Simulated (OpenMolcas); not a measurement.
CH6Sn: excited-state calculation (part 1 of 4)

System: CH6Sn, SMILES [CH3][SnH3].
Method: CASPT2/ANO-RCC-VDZP, DKH2 (OpenMolcas 26.06).

The geometry comes from this level: PBE0-D4/def2-TZVP.

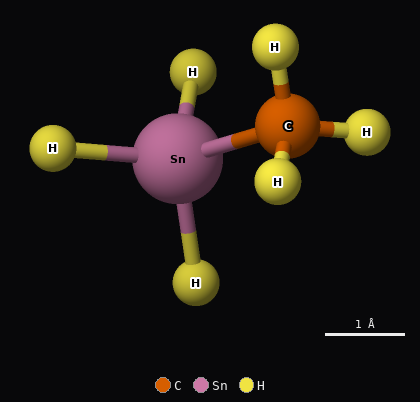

Fig. 1: The structure as given in the input (ball-and-stick view, seen at a tilt). Sticks mark near contacts.

### Input
```
&gateway
 coord
 8
 angstrom
 C        1.094500       0.367400      -0.110600
 Sn      -0.919400      -0.329100       0.082100
 H        1.300500       0.627700      -1.148800
 H        1.789300      -0.411200       0.204000
 H        1.244600       1.249200       0.512300
 H       -2.012000       0.886800      -0.417500
 H       -1.156700      -1.716400      -0.887800
 H       -1.248700      -0.731500       1.710400
 basis
 ANO-RCC-VDZP
 group
 NoSym
 ricd

&seward

&rasscf
 fileorb
 $CurrDir/step2.RasOrb
 spin
 1
 nactel
 2 0 0
 inactive
 30
 ras2
 2
 ciroot
 2 2 1
 orblisting
 NoCore
 orbappear
 Compact

&caspt2
 rmultistate
 all
 shift
 0.3

&rassi
 nrofjobiphs
 1 all
 iphnames
 JOBMIX
 ejob
```

Hardware: 1 thread of Intel Xeon (Granite Rapids), 64 GiB of memory available, shared host.

Command:
```bash
export MOLCAS_MEM=1860
pymolcas step12.input > step12.log
```

### Log
```
--- Start Module: gateway ---

                                              &GATEWAY

                       available to each process: 1.9 GB of memory, 1 thread

++    Symmetry information:
      ---------------------

                    Character Table for C1

                             E
                    a        1  x, y, xy, Rz, z, xz, Ry, yz, Rx, I
--

++    Basis set information:
      ----------------------

      Basis set label: C.ANO-RCC...3S2P1D.

      Electronic valence basis set:
      ------------------
      Associated Effective Charge   6.000000 au
      Associated Actual Charge      6.000000 au
      Nuclear Model: Point charge

      Shell  nPrim  nBasis  Cartesian Spherical Contaminant
         s      14       3        X
         p       9       2        X
         d       4       1                 X

      Basis set label: SN.ANO-RCC...6S5P3D1F.

      Electronic valence basis set:
      ------------------
      Associated Effective Charge  50.000000 au
      Associated Actual Charge     50.000000 au
      Nuclear Model: Point charge

      Shell  nPrim  nBasis  Cartesian Spherical Contaminant
         s      22       6        X
         p      19       5        X
         d      13       3                 X
         f       5       1                 X

      Basis set label: H.ANO-RCC...2S1P.

      Electronic valence basis set:
      ------------------
      Associated Effective Charge   1.000000 au
      Associated Actual Charge      1.000000 au
      Nuclear Model: Point charge

      Shell  nPrim  nBasis  Cartesian Spherical Contaminant
         s       8       2        X
         p       4       1        X
--

++    Molecular structure info:
      -------------------------

                    ************************************************
                    **** Cartesian Coordinates / bohr, angstrom ****
                    ************************************************

     Center  Label                x              y              z                     x              y              z
        1      C1               2.068305       0.694285      -0.209004              1.094500       0.367400      -0.110600
        2      SN2             -1.737414      -0.621909       0.155147             -0.919400      -0.329100       0.082100
        3      H3               2.457589       1.186181      -2.170917              1.300500       0.627700      -1.148800
        4      H4               3.381287      -0.777055       0.385504              1.789300      -0.411200       0.204000
        5      H5               2.351953       2.360646       0.968107              1.244600       1.249200       0.512300
        6      H6              -3.802129       1.675809      -0.788961             -2.012000       0.886800      -0.417500
        7      H7              -2.185846      -3.243526      -1.677699             -1.156700      -1.716400      -0.887800
        8      H8              -2.359701      -1.382335       3.232188             -1.248700      -0.731500       1.710400

                    ***************************************
                    *    InterNuclear Distances / bohr    *
                    ***************************************

               1 C1            2 SN2           3 H3            4 H4            5 H5            6 H6
    1 C1       0.000000
    2 SN2      4.043325        0.000000
    3 H3       2.059759        5.126189        0.000000
    4 H4       2.059661        5.126230        3.353029        0.000000
    5 H5       2.059806        5.126350        3.353207        3.353226        0.000000
    6 H6       5.980112        3.230154        6.429122        7.680975        6.436537        0.000000
    7 H7       5.980069        3.230060        6.436385        6.429094        7.681058        5.253768
    8 H8       5.980083        3.230119        7.680957        6.436530        6.429281        5.253806

               7 H7            8 H8
    7 H7       0.000000
    8 H8       5.253689        0.000000

                    *******************************************
                    *    InterNuclear Distances / angstrom    *
                    *******************************************

               1 C1            2 SN2           3 H3            4 H4            5 H5            6 H6
    1 C1       0.000000
    2 SN2      2.139635        0.000000
    3 H3       1.089978        2.712662        0.000000
    4 H4       1.089926        2.712684        1.774347        0.000000
    5 H5       1.090003        2.712747        1.774441        1.774451        0.000000
    6 H6       3.164539        1.709324        3.402145        4.064597        3.406069        0.000000
    7 H7       3.164516        1.709274        3.405988        3.402130        4.064641        2.780175
    8 H8       3.164523        1.709305        4.064587        3.406065        3.402229        2.780194

               7 H7            8 H8
    7 H7       0.000000
    8 H8       2.780132        0.000000

                    **************************************
                    *    Valence Bond Angles / degree    *
                    **************************************
                          Atom centers                 Phi
                      3 H3       1 C1       4 H4       108.97
                      3 H3       1 C1       5 H5       108.97
                      4 H4       1 C1       5 H5       108.98
--

            Nuclear Potential Energy            164.43345840 au

--- Stop Module: gateway /rc=_RC_ALL_IS_WELL_ ---
--- Module gateway spent 5 seconds ---

--- Start Module: seward ---

                                              &SEWARD

                       available to each process: 1.9 GB of memory, 1 thread

               SEWARD will generate:
                  Multipole Moment integrals up to order  2
                  Kinetic Energy integrals
                  Nuclear Attraction integrals (point charge)
                  One-Electron Hamiltonian integrals
                  Velocity integrals
                  Relativistic Douglas-Kroll-Hess integrals:
                    - Parametrization         : EXP
                    - DKH order of Hamiltonian: 2
                    - DKH order of Properties : 0
                         - multipole moment operators
                         - electric potential operators
                         - contact operators
                  Orbital angular momentum around ( -1.3313  -0.4815   0.1163 )
                  Velocity quadrupole around ( -1.3313  -0.4815   0.1163 )
                  Atomic mean-field integrals
                  RI decomposed two-electron repulsion integrals stored Cholesky style
                   - acCD auxiliary basis
                   - CD Threshold:   1.00E-04

                   Integrals are discarded if absolute value <: 1.00E-14
                   Integral cutoff threshold is set to       <: 1.00E-16

            Nuclear Potential Energy            164.43345840 au

      Basis set specifications :
      Symmetry species         a
      Basis functions           87

--- Stop Module: seward /rc=_RC_ALL_IS_WELL_ ---
--- Module seward spent 2 seconds ---

--- Start Module: rasscf ---

                                              &RASSCF

                       available to each process: 1.9 GB of memory, 1 thread

      Header of the ONEINT file:
      --------------------------

      OrdInt status: non-squared

      Cartesian coordinates in angstrom:
      -----------------------------------------------------
      No.  Label        X            Y            Z
      -----------------------------------------------------
       1   C1         1.09450000   0.36740000  -0.11060000
       2   SN2       -0.91940000  -0.32910000   0.08210000
       3   H3         1.30050000   0.62770000  -1.14880000
       4   H4         1.78930000  -0.41120000   0.20400000
       5   H5         1.24460000   1.24920000   0.51230000
       6   H6        -2.01200000   0.88680000  -0.41750000
       7   H7        -1.15670000  -1.71640000  -0.88780000
       8   H8        -1.24870000  -0.73150000   1.71040000
      -----------------------------------------------------
      Nuclear repulsion energy =  164.43345840

++    Wave function specifications:
      -----------------------------

      Number of closed shell electrons          60
      Number of electrons in active shells       2
      Max number of holes in RAS1 space          0
      Max nr of electrons in RAS3 space          0
      Number of inactive orbitals               30
      Number of active orbitals                  2
      Number of secondary orbitals              55
      Spin quantum number                      0.0
      State symmetry                             1
--

++    Orbital specifications:
      -----------------------

      Symmetry species                           1
                                                 a
      Frozen orbitals                            0
      Inactive orbitals                         30
      Active orbitals                            2
      RAS1 orbitals                              0
      RAS2 orbitals                              2
      RAS3 orbitals                              0
      Secondary orbitals                        55
      Deleted orbitals                           0
      Number of basis functions                 87
--

++    CI expansion specifications:
      ----------------------------

      Number of CSFs                             3
      Number of spin combinations                3
      Number of determinants                     4
      Number of root(s) required                 2
      Root chosen for geometry opt.              2
      CI roots used                              1     2
      weights                                0.500 0.500
      highest root included in the CI            2
      max. size of the explicit Hamiltonian      3
--

++    Optimization specifications:
      ----------------------------

      RASSCF algorithm: LK RI/DF
      Maximum number of macro iterations       200
      Maximum number of SX iterations          100
      Threshold for RASSCF energy            1.000E-08
      Threshold for max MO rotation          1.000E-01
      Threshold for max BLB element          1.000E-04
      Level shift parameter                  5.000E-01
      Make Quasi-Newton update
--

      The MO-coefficients are taken from the file:
      step2.RasOrb
      Title: RASSCF average (pseudo-natural) orbitals

      Total molecular charge    0.00

      ************************************************************************************************************************
      *                                            Wave function control section                                             *
      ************************************************************************************************************************

                                         RASSCF iterations: Energy and convergence statistics
                                         ----------------------------------------------------

          iter iter root      energy       change     param      element    value   shift minimum  type update hh:mm:ss
 Nr of preliminary CI iterations:   1
      Total energies have been shifted. Add                -6000.00 au
        1   1    3    0  -213.66459384    0.00E+00  -1.94E-05   32  39 1 -6.99E-06   0.22   0.00    SX    NO    0:00:00
        2   1    3    0  -213.66459384   -9.50E-10   1.28E-05   32  39 1 -4.59E-06   0.22   0.00    SX    NO    0:00:00
        3   1    2    0  -213.66459384   -3.48E-10  -8.72E-06   32  39 1 -3.00E-06   0.22   0.00    SX    NO    0:00:00
        4   1    2    0  -213.66459384   -1.71E-10  -7.69E-06   32  34 1  2.10E-06   0.22   0.00    SX    NO    0:00:00
      Convergence after  4 iterations
        5   1    2    0  -213.66459384   -1.01E-10  -7.69E-06   32  34 1  1.84E-06   0.22   0.00    SX    NO    0:00:00

      ************************************************************************************************************************
                                                      Wave function printout:
                       occupation of active orbitals, and spin coupling of open shells (u,d: Spin up or down)
      ************************************************************************************************************************

      Note: transformation to natural orbitals
      has been made, which may change the order of the CSFs.

      printout of CI-coefficients larger than  0.05 for root  1
      energy=   -6213.803180
      conf/sym  11     Coeff  Weight
             1  20   0.99991 0.99982

      printout of CI-coefficients larger than  0.05 for root  2
      energy=   -6213.526008
      conf/sym  11     Coeff  Weight
             2  ud   0.99996 0.99992

      Natural orbitals and occupation numbers for root  1
      sym 1:   1.999800   0.000200

      Natural orbitals and occupation numbers for root  2
      sym 1:   1.012580   0.987420

      ************************************************************************************************************************
      *                                                    Final results                                                     *
      ************************************************************************************************************************

++    Final optimization conditions:
      ------------------------------

      Average CI energy                           -6213.66459384
      RASSCF energy for state  2                  -6213.52600771
      Super-CI energy                                -0.00000000
      RASSCF energy change                           -0.00000000
      Max change in MO coefficients               1.393E-05
      Max non-diagonal density matrix element    -7.688E-06
      Maximum BLB matrix element                  1.842E-06
      (orbital pair  32,  34 in symmetry   1)
      Norm of electronic gradient            1.691E-01
--

      Final state energy(ies):
      ------------------------

::    RASSCF root number  1 Total energy:  -6213.80317996
::    RASSCF root number  2 Total energy:  -6213.52600771

++    Molecular orbitals:
      -------------------

      Pseudonatural active orbitals and approximate occupation numbers

      MOLECULAR ORBITALS FOR SYMMETRY SPECIES 1: a

      INDEX  ENERGY  OCCUPATION COEFFICIENTS ...
          1-1077.8567    2.0000
                15 SN2    1s     ( 1.0000)
          2 -166.1849    2.0000
                16 SN2    2s     ( 1.0000)
          3 -149.0710    2.0000
                21 SN2    2px    ( 0.9413)  26 SN2    2py    ( 0.3254)
          4 -149.0707    2.0000
                21 SN2    2px    ( 0.2480)  26 SN2    2py    (-0.4849)  31 SN2    2pz    ( 0.8387)
          5 -149.0707    2.0000
                21 SN2    2px    (-0.2292)  26 SN2    2py    ( 0.8118)  31 SN2    2pz    ( 0.5371)
          6  -33.5644    2.0000
                17 SN2    3s     ( 1.0000)
          7  -27.8127    2.0000
                22 SN2    3px    ( 0.9413)  27 SN2    3py    ( 0.3255)
          8  -27.8116    2.0000
                22 SN2    3px    ( 0.2473)  27 SN2    3py    (-0.4827)  32 SN2    3pz    ( 0.8401)
          9  -27.8116    2.0000
                22 SN2    3px    (-0.2299)  27 SN2    3py    ( 0.8131)  32 SN2    3pz    ( 0.5348)
         10  -18.9205    2.0000
                36 SN2    3d2-   (-0.5306)  42 SN2    3d0    ( 0.4878)  45 SN2    3d1+   ( 0.1469)  48 SN2    3d2+   (-0.6755)

         11  -18.9201    2.0000
                36 SN2    3d2-   (-0.4361)  39 SN2    3d1-   ( 0.2939)  42 SN2    3d0    (-0.2635)  45 SN2    3d1+   ( 0.7363)
                48 SN2    3d2+   ( 0.3345)
         12  -18.9201    2.0000
                36 SN2    3d2-   ( 0.6796)  39 SN2    3d1-   ( 0.2560)  45 SN2    3d1+   ( 0.4835)  48 SN2    3d2+   (-0.4791)

         13  -18.9190    2.0000
                36 SN2    3d2-   (-0.1139)  39 SN2    3d1-   ( 0.8546)  42 SN2    3d0    (-0.2254)  45 SN2    3d1+   (-0.4415)
                48 SN2    3d2+   (-0.1051)
         14  -18.9190    2.0000
                36 SN2    3d2-   ( 0.2311)  39 SN2    3d1-   ( 0.3394)  42 SN2    3d0    ( 0.7953)  48 SN2    3d2+   ( 0.4373)

         15  -11.2768    2.0000
                 1 C1     1s     ( 0.9996)
         16   -5.9181    2.0000
                18 SN2    4s     ( 0.9992)
         17   -4.0939    2.0000
                23 SN2    4px    ( 0.9408)  28 SN2    4py    ( 0.3254)
         18   -4.0909    2.0000
                28 SN2    4py    ( 0.4709)  33 SN2    4pz    ( 0.8780)
         19   -4.0909    2.0000
                23 SN2    4px    (-0.3282)  28 SN2    4py    ( 0.8193)  33 SN2    4pz    (-0.4689)
         20   -1.3597    2.0000
                37 SN2    4d2-   ( 0.5264)  43 SN2    4d0    (-0.4839)  46 SN2    4d1+   (-0.1457)  49 SN2    4d2+   ( 0.6701)
```

Run time: the OpenMolcas run behind this (8 atoms in its input) took 12 s of wall time on one thread of Intel Xeon 6975P-C (Granite Rapids). The machine was shared with other jobs, which can slow a run.
